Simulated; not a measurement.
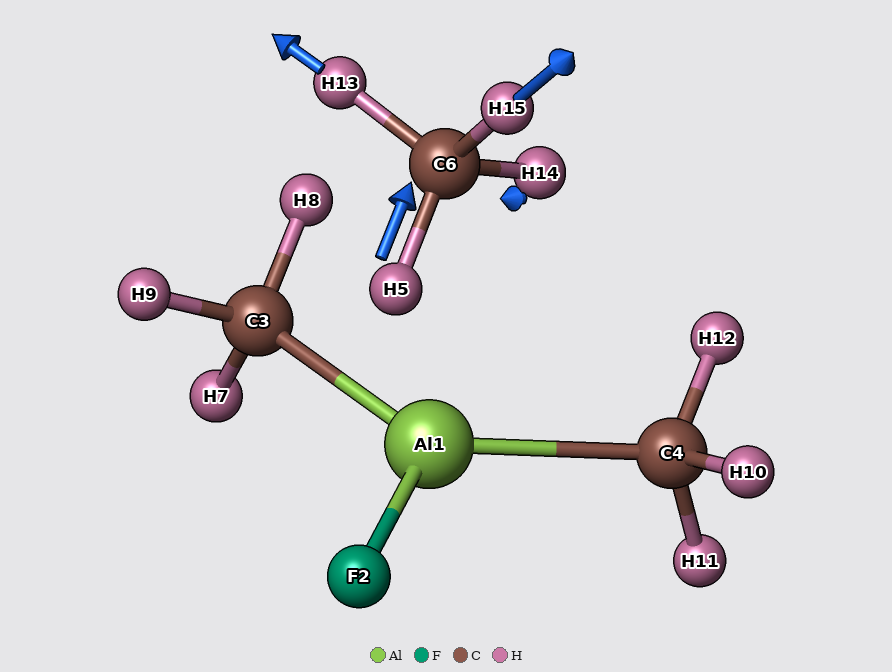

The arrows show one normal mode. Harmonic vibrations computed with RKS PBE0-D4/def2-TZVP at a stationary point of the same level.

What kind of motion is it?

Answer. Mostly out-of-phase stretching of 3 C–H bonds.

Estimate its harmonic wavenumber.

Answer. 3151 cm⁻¹; it is mode 38 of 39 counted from the lowest.

Cost: the PBE0-D4/def2-TZVP vibrational analysis behind this (15 atoms in its input) took 2.3 min of wall time on 8 threads of Arm Neoverse V1. The host was shared, and the program was a development build.
